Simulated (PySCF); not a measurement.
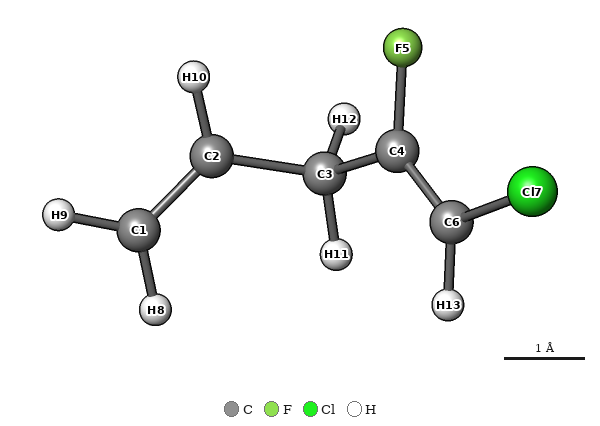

Figure 1. The structure as given in the input (ball-and-stick view, seen at a tilt; atoms are numbered from 1 in the order of the input). Bond lengths as drawn: C–C 1.32 to 1.50 Å, C–Cl 1.72 Å, C–F 1.35 Å and C–H 1.08 to 1.09 Å.

**C₅H₆ClF: NMR shielding calculation**

The run: NMR shielding calculation of C₅H₆ClF. Method and program: GIAO BHandHLYP/pcSseg-1 NMR shielding, non-relativistic, gas phase (PySCF 2.14.0).

The geometry comes from this level: GFN2-xTB. Figures and captions count atoms from 1; the log counts them from 0 in places.

Log:
```
coarse grid: 11864 points
cycle   1  E = -753.8186887772  dE =  1.096e+00  |g| = 5.231e-01  |ddm| = 3.222e+00
cycle   2  E = -753.8264696303  dE = -7.781e-03  |g| = 5.505e-01  |ddm| = 8.505e-01
cycle   3  E = -753.8789641834  dE = -5.249e-02  |g| = 5.958e-02  |ddm| = 4.635e-01
cycle   4  E = -753.8795979675  dE = -6.338e-04  |g| = 2.279e-02  |ddm| = 6.249e-02
cycle   5  E = -753.8797152167  dE = -1.172e-04  |g| = 5.894e-03  |ddm| = 2.434e-02
cycle   6  E = -753.8797234414  dE = -8.225e-06  |g| = 1.752e-03  |ddm| = 6.206e-03
final grid: 111624 points
cycle   7  E = -753.9160867146  dE = -1.502e-05  |g| = 3.554e-03  |ddm| = 1.311e-02
cycle   8  E = -753.9160860450  dE =  6.696e-07  |g| = 4.034e-03  |ddm| = 5.732e-03
cycle   9  E = -753.9160896728  dE = -3.628e-06  |g| = 3.778e-04  |ddm| = 3.145e-03
cycle  10  E = -753.9160897036  dE = -3.082e-08  |g| = 1.313e-04  |ddm| = 3.627e-04
cycle  11  E = -753.9160897077  dE = -4.086e-09  |g| = 4.399e-05  |ddm| = 1.440e-04
cycle  12  E = -753.9160897081  dE = -3.906e-10  |g| = 1.052e-05  |ddm| = 4.927e-05
```

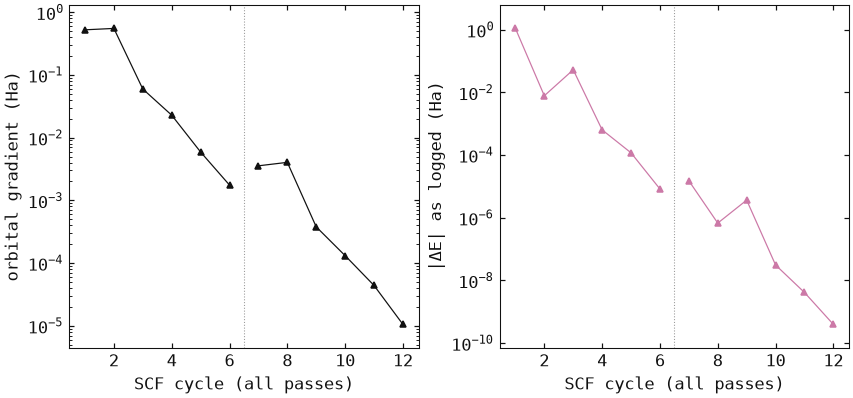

Figure 2. Convergence of the self-consistent field: orbital gradient and size of the energy change against the SCF cycle. The dotted line marks the change from a coarse to the final integration grid. The first 6 cycles use a coarse grid, the final grid takes over at cycle 7, and the field converges after 12 cycles in all.

```
converged SCF energy = -753.9160897081

GIAO shielding tensors (ppm)
atom      isotropic    diamagn.    paramagn.     s11        s22        s33       span
  0 C       62.347     253.694    -191.348    -55.502     84.216    158.326    213.828
  1 C       43.084     256.831    -213.747    -88.093     54.676    162.669    250.761
  2 C      144.793     246.767    -101.973    131.950    144.976    157.454     25.503
  3 C       12.774     251.734    -238.960    -94.886     56.233     76.975    171.861
  4 F      298.272     475.049    -176.777    205.507    285.286    404.024    198.517
  5 C       75.298     253.703    -178.405     -6.699    105.068    127.524    134.223
  6 Cl     827.719    1144.752    -317.033    640.313    851.284    991.562    351.249
  7 H       26.529      31.672      -5.143     23.076     25.861     30.649      7.573
  8 H       26.550      29.151      -2.600     23.777     25.305     30.569      6.791
  9 H       25.561      31.351      -5.790     22.843     24.414     29.427      6.584
 10 H       29.311      32.384      -3.074     26.070     29.575     32.286      6.216
 11 H       28.718      29.231      -0.513     25.398     27.420     33.337      7.939
 12 H       26.499      31.180      -4.681     21.378     26.922     31.197      9.819
```

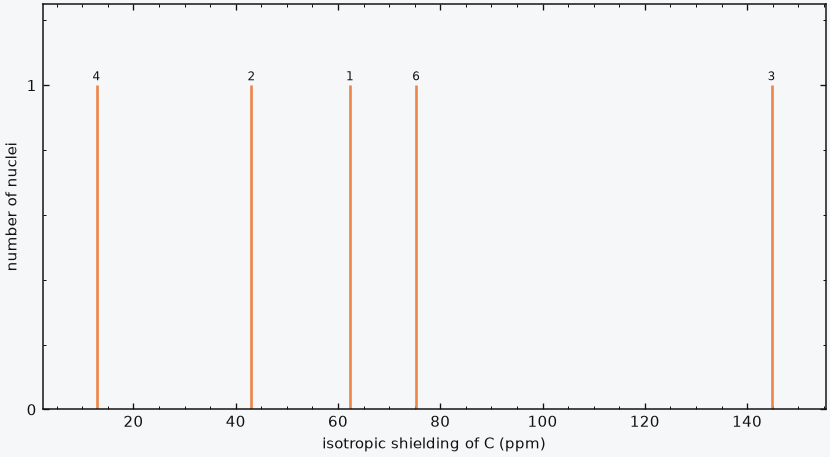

Figure 3. Isotropic shieldings of the carbon nuclei in this fixed geometry, labelled by atom number; shielding grows to the right, so chemical shift grows to the left. The least shielded is C4 (12.8 ppm), the most shielded C3 (144.8 ppm).

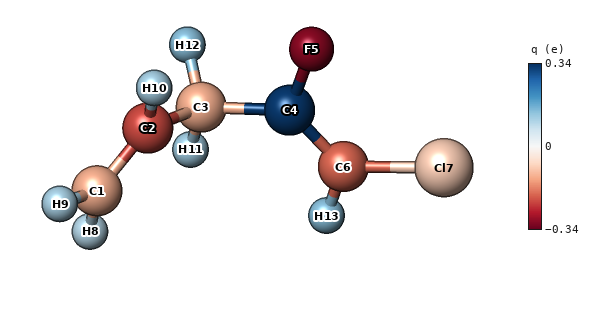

Figure 4. Mulliken charges, as the colour of each atom (ball-and-stick view, seen at a tilt; atoms are numbered from 1 in the order of the input; Mulliken charges depend strongly on the basis). By element: C −0.22 to +0.33, F −0.31, Cl −0.08 and H +0.10 to +0.14 e.

This output came from the following input.

Input:
```
{"job": {"kind": "nmr", "xc": "BHandHLYP", "basis": "pcSseg-1", "pop": true}, "charge": 0, "multiplicity": 1}
C     -1.822308     1.273962     0.218391
C     -1.218990     0.308072    -0.445435
C     -0.360556    -0.745741     0.198448
C      1.032776    -0.675936    -0.347703
F      1.126527    -1.074380    -1.631858
C      2.103117    -0.249389     0.307925
Cl     3.677660    -0.168024    -0.382087
H     -1.743381     1.364021     1.289468
H     -2.427892     2.011817    -0.278444
H     -1.306669     0.232164    -1.520532
H     -0.336806    -0.614847     1.279054
H     -0.768494    -1.733207    -0.038128
H      2.040628     0.071974     1.333175
```

The first line tells a small driver script what to run in PySCF; the rest is the geometry in Å.

Launch command:
```bash
OMP_NUM_THREADS=1 python <driver script> task.json out
```

Summary:

- outcome: converged
- total energy: −753.916090 hartree
- HOMO: −8.26 eV
- LUMO: 0.83 eV
- dipole moment: 2.82 D
- isotropic shielding, C: 12.8 to 144.8 ppm
- isotropic shielding, F: 298.3 ppm
- isotropic shielding, Cl: 827.7 ppm
- isotropic shielding, H: 25.6 to 29.3 ppm
- hardware: 1 CPU thread, shared host
- wall time: 14 s
- peak memory: 0.75 GiB

Notes:

Settings chosen away from the usual ones: BHandHLYP/pcSseg-1.

Hardware used: one thread of Arm Neoverse V2. The machine was shared with other jobs.
